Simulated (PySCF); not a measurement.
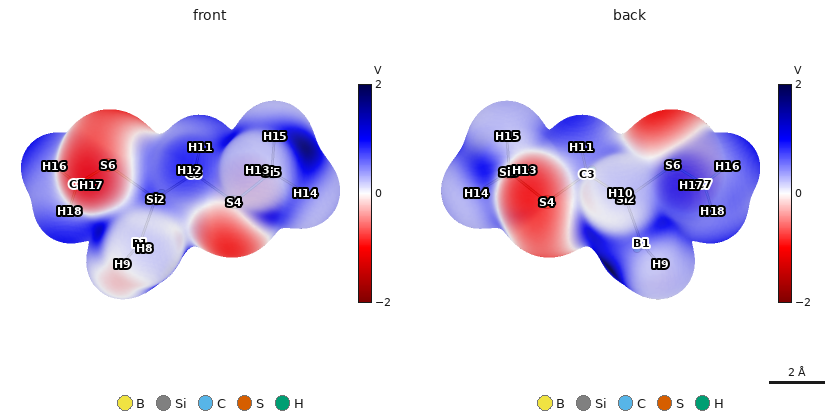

C$_{2}$H$_{11}$BS$_{2}$Si$_{2}$. The electrostatic potential painted on the density surface at 0.002 e/bohr³, seen from the front and from behind; red is negative and blue positive.

Geometry: GFN2-xTB.

All numbers below come from CAM-B3LYP/def2-SVPD, SCF density, gas phase in PySCF 2.14.0.

Input

```
{"job": {"kind": "uv", "xc": "CAM-B3LYP", "basis": "def2-SVPD", "nstates": 8, "ntriplets": 3}, "charge": 0, "multiplicity": 1}
B     -1.049813    -0.494562     2.012053
Si    -0.688113    -0.783935     0.121131
C      1.002188    -0.189800    -0.526718
S      2.258330    -1.261133     0.261664
Si     4.039420    -0.292840    -0.428071
S     -2.116393     0.641996    -0.737110
C     -3.651825    -0.291168    -0.467270
H     -0.512861     0.363420     2.599528
H     -1.922249    -1.048525     2.562020
H     -0.971982    -2.026001    -0.620484
H      1.113666    -0.279481    -1.604660
H      1.209267     0.838665    -0.239476
H      4.011086     1.078654     0.070294
H      5.109359    -1.090166     0.140776
H      4.021773    -0.303663    -1.886929
H     -4.430941     0.214188    -1.028028
H     -3.531456    -1.306529    -0.829465
H     -3.898216    -0.292324     0.589087
```

Launched as:

```sh
OMP_NUM_THREADS=1 python probes_run.py task.json out
```

Question: Describe the electrostatic potential map.

Answer: The most negative region (about −0.9 V) lies over S4 and S6, the most positive (about +1.7 V) over B1 and Si5.

Cost: the TDDFT CAM-B3LYP/def2-SVPD run behind this (18 atoms in its input) took 2.4 min on one thread of Arm Neoverse N1, with a peak memory of 1.1 GiB. The host was shared, so the time is rough.
